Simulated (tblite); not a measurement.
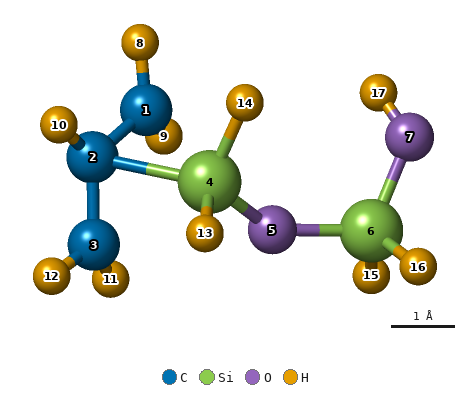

Fig. 1: The structure as given in the input (ball-and-stick view, seen at a tilt; atoms are numbered from 1 in the order of the input).

Run report: C$_{3}$H$_{10}$O$_{2}$Si$_{2}$, relaxed scan

- system: C$_{3}$H$_{10}$O$_{2}$Si$_{2}$, SMILES C=CC[SiH2]O[SiH2]O
- method: GFN2-xTB relaxed scan under a harmonic restraint, gas phase (tblite 0.8.0)

**Input**
```
{"job": {"xc": "GFN2-xTB", "basis": "xTB", "coordinate": [["d", [3, 2], 1], ["d", [3, 0], -1]], "kind": "drive"}, "charge": 0, "multiplicity": 1}
C     -1.620893     0.618843    -0.365412
C     -1.994386    -0.222587     0.695885
C     -1.488949    -1.510751     0.866263
Si     0.013510     0.132307     1.079209
O      1.009887    -0.431424    -0.049773
Si     2.399254    -0.009891    -0.779128
O      2.424193     1.557497    -1.178719
H     -2.075249     1.595200    -0.424795
H     -1.399376     0.161996    -1.317341
H     -2.518526     0.225458     1.530387
H     -1.221415    -2.087091    -0.003498
H     -1.805937    -2.082406     1.722091
H      0.462143    -0.456621     2.363950
H      0.198482     1.578741     1.337365
H      2.402818    -0.887446    -1.942279
H      3.493669    -0.127214     0.164387
H      1.648374     1.997576    -1.518816
```

The first line tells a small driver script what to run in tblite; the rest is the geometry in Å.

Machine: 1 CPU thread, shared host.

Command:
```bash
OMP_NUM_THREADS=1 python <driver script> task.json out
```

**What the program printed**
```
point  coordinate     E/eV
  0     -0.204     -630.79794
  1     -0.424     -631.22516
  2     -0.566     -631.52562
  3     -0.707     -631.79059
  4     -0.844     -631.99124
  5     -0.981     -632.13805
  6     -1.120     -632.23664
  7     -1.261     -632.28838
```

**Results in brief**

```csv
quantity,value
outcome,converged
wall time,3.3 s
peak memory,0.19 GiB
```

Hardware used: one thread of Intel Xeon Platinum 8175M. The machine was shared with other jobs.
